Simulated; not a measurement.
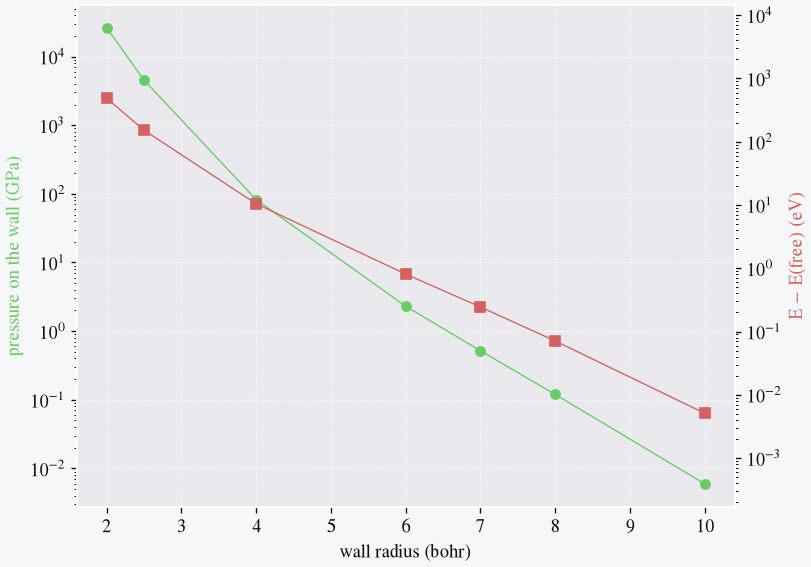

Es⁺ (Z = 99, 98 electrons); electrons: [Rn] 5f11 7s1. It is put inside a hard spherical wall of varying radius. The calculation used the in-house radial solver at this level: scalar-relativistic Kohn-Sham, PBE, spin-unpolarised, spherical densities, finite nucleus. The plot shows the pressure on the wall (left axis) and the energy above the free species (right axis).

**Read the pressure and the energy cost of confinement.**

The pressure grows from 0.0060 GPa at 10 bohr through 2.3 GPa at 6 bohr to 26000 GPa at 2 bohr, and the energy above the free species from 0.00509 eV through 0.809 eV to 488.9 eV. The pressure is −dE/dV with V = 4πR³/3.

Cost: 10 timed runs behind this took 0.15 to 0.19 s of wall time each (median 0.18 s), on one thread (processor not recorded).
